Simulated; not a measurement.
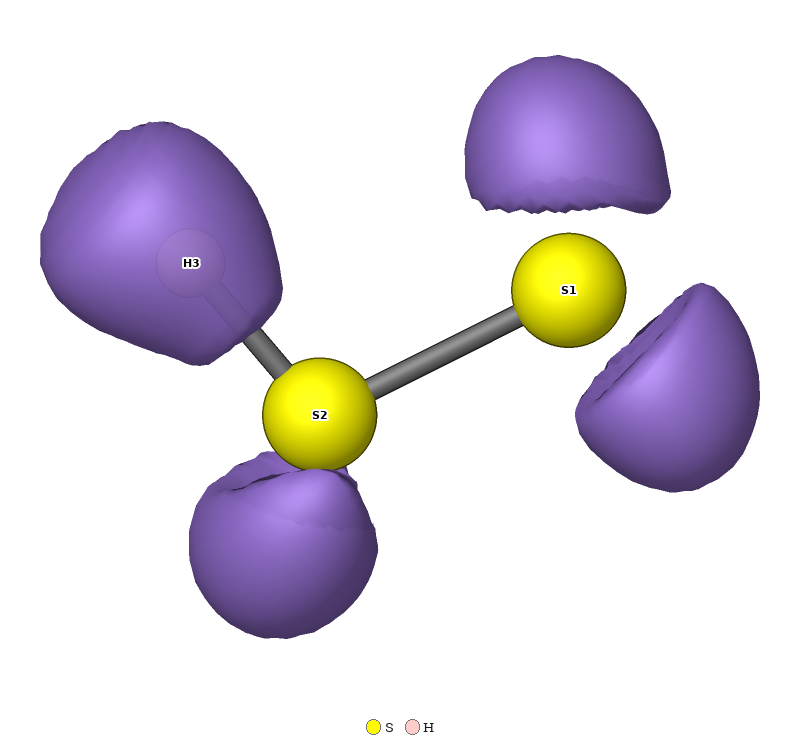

The picture shows: HS$_{2}$ (SMILES S=[SH+]) (charge +1). Isosurface of the ELF at 0.9 (purple), seen across its widest extent. Core shells and regions of very low density are left out.

Geometry: B3LYP/6-31G*.

Level of theory: unnamed code, isolated molecule in a Gaussian basis; Kohn-Sham density functional theory, functional PBE0.

**Identify the bonds, lone pairs and shells in this picture.**

The surface consists of one region around a hydrogen nucleus and three lobes on S, pointing away from the bonds (lone pairs, which may merge into one lobe). Profiles from the grid: S–S (1.91 Å): the ELF peaks at about 0.85 between the atoms (localised, covalent bonding). S–H (1.37 Å): the ELF climbs to about 1 towards the hydrogen, as it does in any bond to H (a covalent bond by its length).

The run behind this (3 atoms in its input) took 2 s on one thread of Arm Neoverse V1. Launch command: `dft run input.yaml --threads 1 --pin off --max-ram 2610MiB --events-out events.jsonl --progress --plain --runs-dir runs`. The host was shared, and the program was a development build.
